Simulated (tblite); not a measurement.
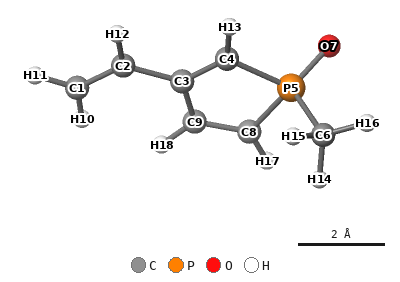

This is the input geometry for a relaxation of C$_{7}$H$_{9}$OP. Style: ball-and-stick. Shown from a free direction.

Computed with tblite, GFN2-xTB geometry optimisation, gas phase.

```xyz
18

C     3.1936    0.1528   -0.7328
C     2.2607   -0.2764    0.0996
C     0.8310   -0.3092   -0.2540
C    -0.0724   -0.7366    0.5879
P    -1.6913   -0.6313   -0.1705
C    -2.5835    0.7014    0.6377
O    -2.4010   -1.9020   -0.3303
C    -0.9655    0.0449   -1.6702
C     0.3336    0.1224   -1.5046
H     2.9199    0.5069   -1.7053
H     4.2186    0.1626   -0.4472
H     2.5642   -0.6317    1.0889
H     0.0385   -1.1235    1.6134
H    -2.7056    1.5077   -0.1336
H    -1.8755    1.1801    1.3878
H    -3.5205    0.3997    1.1311
H    -1.5225    0.3238   -2.5515
H     0.9689    0.5148   -2.3227
```

Question: What does the optimiser find from here?

Answer: The atom that moves furthest after the best rigid fit is H14 (0.96 Å). Largest moves by element: H 0.96 Å, O 0.15 Å, C 0.10 Å, P 0.05 Å. Some distances before and after: C3–C9 1.413 → 1.469 Å, C6–H15 1.137 → 1.085 Å, C3–C4 1.307 → 1.349 Å, P5–C6 1.796 → 1.834 Å. Among the angles between lasting bonds that change: H14–C6–H15 102.6° → 110.5°, P5–C6–H16 114.9° → 107.6°, H14–C6–H16 114.3° → 108.8°. Among other motions, torsion angles change about P5–C6 by about 50°. After 96 geometry steps the energy has fallen by 0.453 eV.

Final geometry:

```xyz
18

C     3.2711    0.1343   -0.6673
C     2.2795   -0.3344    0.0832
C     0.8682   -0.3187   -0.2534
C    -0.0953   -0.7661    0.5775
P    -1.7203   -0.6135   -0.2079
C    -2.6016    0.7598    0.6298
O    -2.5340   -1.8273   -0.3494
C    -0.9651    0.0975   -1.7019
C     0.3555    0.1731   -1.5387
H     3.1116    0.5888   -1.6299
H     4.2943    0.0771   -0.3378
H     2.5054   -0.7782    1.0449
H     0.0748   -1.1770    1.5574
H    -3.4915    0.9859    0.0449
H    -1.9765    1.6418    0.7259
H    -2.9090    0.4041    1.6115
H    -1.5084    0.4044   -2.5788
H     1.0323    0.5549   -2.2862
```

The end point in the same view:

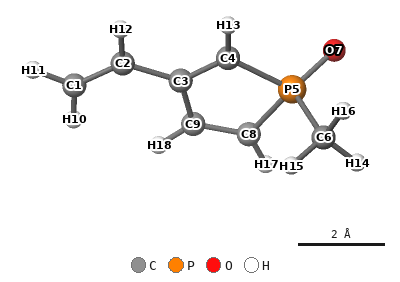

Time and hardware: the GFN2-xTB geometry optimisation behind this (18 atoms in its input) needed 0.61 s of wall time on one thread of Arm Neoverse V2, with a peak memory of 0.18 GiB. The host was shared, so the time is rough.
